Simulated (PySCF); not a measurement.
# C4H10FNSi: what the fields show

```
atom    x (Å)    y (Å)    z (Å)
   F  -1.6376  -1.1991  -1.4071
   C  -1.1471   0.0018  -0.9005
  Si  -1.9905   0.3707   0.7878
   C   0.3707  -0.0698  -0.8553
   C   1.0211  -1.0626   0.1223
   C   1.8161   0.1324   0.6615
   N   0.9413   1.0398  -0.0875
   H  -1.4388   0.7623  -1.6366
   H  -1.3211   1.4953   1.4250
   H  -1.9603  -0.8425   1.6064
   H  -3.3867   0.6885   0.4779
   H   0.7699  -0.1774  -1.8752
   H   1.6030  -1.8595  -0.3330
   H   0.3229  -1.4857   0.8375
   H   2.8637   0.1353   0.3419
   H   1.7712   0.3062   1.7385
   H   1.3951   1.7762  -0.6148
```

Geometry: GFN2-xTB.

These are results of PBE0/pcSseg-1, SCF density, gas phase, non-relativistic (PySCF 2.14.0), not measurements.

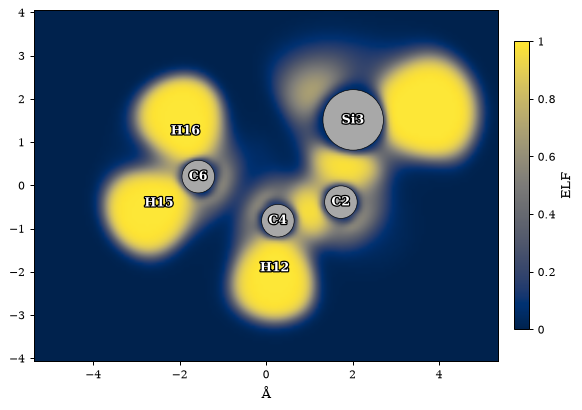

Figure 1. Electron localisation function on the plane of atoms Si3, C2 and C4. Grey discs cover the atomic cores.

Interpret the plot.

Answer.
- The section cuts through C, Si and H sites.
- C–C (1.52 Å): the ELF peaks at about 0.95 between the atoms; a shared electron pair.
- C–Si (1.92 Å): the ELF peaks at about 1 between the atoms: localised, covalent bonding.
- C–H (1.10 Å): the ELF climbs to about 1 towards the hydrogen, as it does in any bond to H: a covalent bond by its length.

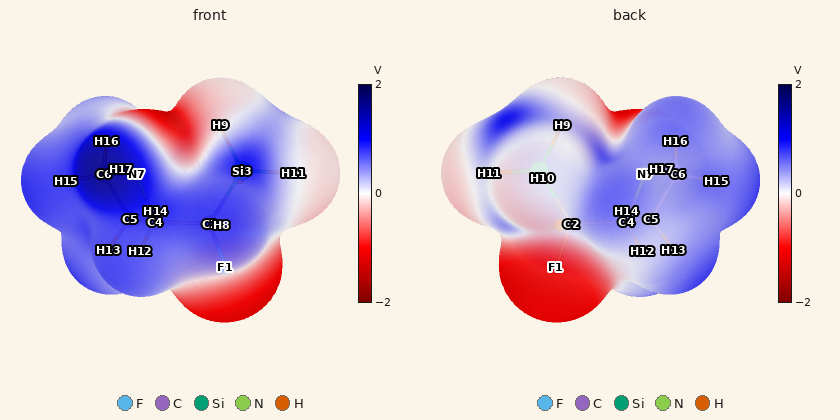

Figure 2. The electrostatic potential painted on the density surface at 0.002 e/bohr³, seen from the front and from behind; red is negative and blue positive.

Which sites attract a positive test charge, and which a negative one?

Answer. A positive charge is drawn to the negative regions and a negative charge to the positive ones. The most negative region (about −1.2 V, or −28 kcal/mol for a unit charge) lies over N7, the most positive (about +1.6 V, or +37 kcal/mol for a unit charge) over H17. N7 is a likely acceptor of a hydrogen bond.

Timing: the PBE0/pcSseg-1 NMR shielding run behind this (17 atoms in its input) took 93 s of wall time on one thread of Intel Xeon at 2.5 GHz, with a peak memory of 0.8 GiB. The host was shared with other jobs.
